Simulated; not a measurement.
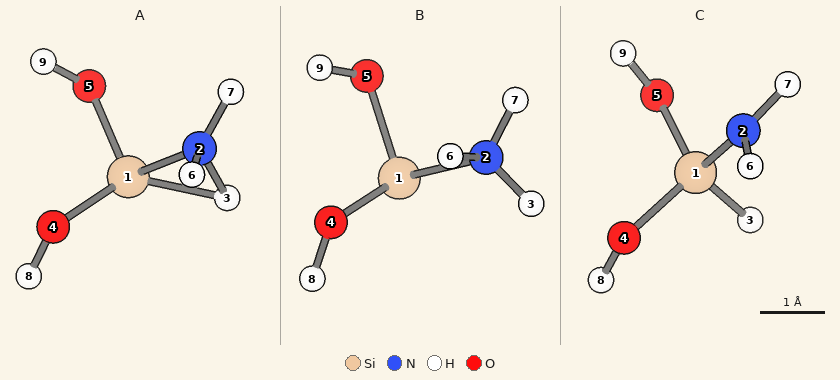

Three geometries of SiNH$_{5}$O$_{2}$: a saddle point and the two minima that it joins, in shuffled order. Style: ball-and-stick. Shown at a tilt. Sticks join atoms that are closer than about 1.2 times the sum of their covalent radii (a little more with hydrogen).

Stationary points at PBE0-D4/def2-TZVP, single-point energies with CCSD(T)/CBS, SPW92 (LDA), B2PLYP (def2-TZVPP where no basis is named). The energies are electronic, without zero-point or thermal terms, and both ends are the minima reached downhill from the saddle, with any fragments still in contact. CCSD(T)/CBS stands for a frozen-core estimate: MP2 correlation extrapolated from def2-TZVPP and def2-QZVPP, CCSD(T) minus MP2 from the smaller set.

> Which frame is the transition state, what reaction does it lead through, and what barrier is to be expected?

Frame A is the saddle point. From C over the saddle to B, a bond forms: N2–H3 (2.73 → 1.39 → 1.01 Å). A bond breaks: Si1–H3 (1.48 → 1.62 → 2.69 Å). Bonds that stay but change much: Si1–N2 (1.70 → 1.87 → 2.11 Å). The saddle has one imaginary mode, 1533i cm⁻¹. With CCSD(T)/CBS the barrier is 78.7 kcal/mol from C and 39.3 kcal/mol from B, and B lies 39.4 kcal/mol above C.

```csv
level,barrier from C (kcal/mol),barrier from B (kcal/mol),B less C (kcal/mol)
CCSD(T)/CBS,78.7,39.3,39.4
SPW92 (LDA),63.9,29.6,34.3
B2PLYP,77.8,38.7,39.1
```

Against CCSD(T)/CBS, B2PLYP comes closest on the barrier from C (−0.9 kcal/mol) and SPW92 (LDA) misses most (−14.9 kcal/mol).

Cost: 9 of the runs behind this (inputs of 9 atoms) needed 0.91 to 90 s of wall time each (median 3.9 s), on 4 threads of Intel Xeon at 2.7 GHz. Launch command: `dft run in.yaml --threads 4 --pin off --events-out ev --progress --plain --max-ram 9574MiB`. The hosts were shared, so the times are rough. The program was a development build.
